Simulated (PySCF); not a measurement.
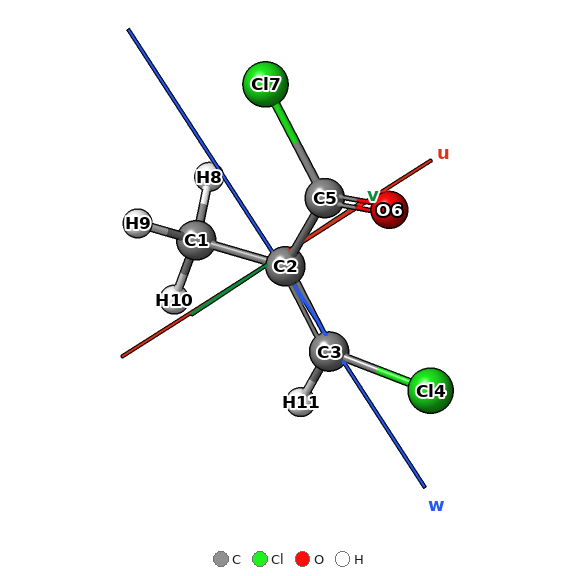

The lines u, v and w are the principal axes of the static dipole polarisability. The geometry was computed by an optimisation with GFN2-xTB. No frequency run is at hand to confirm it as a minimum. Method: CAM-B3LYP/def2-SVPD (PySCF 2.14.0).

Question: Along which axis is the molecule most polarisable, and along which least?

Answer: Most along w (nearly parallel to the C5–Cl7 bond), least along v.

Question: Give the three principal values.

Answer: u 77.1, v 53.0, w 113.5 bohr³; mean 81.2, anisotropy 52.7 bohr³.

The TDDFT CAM-B3LYP/def2-SVPD run behind this (11 atoms in its input) needed 2.2 min (wall time) on one thread (processor not recorded).
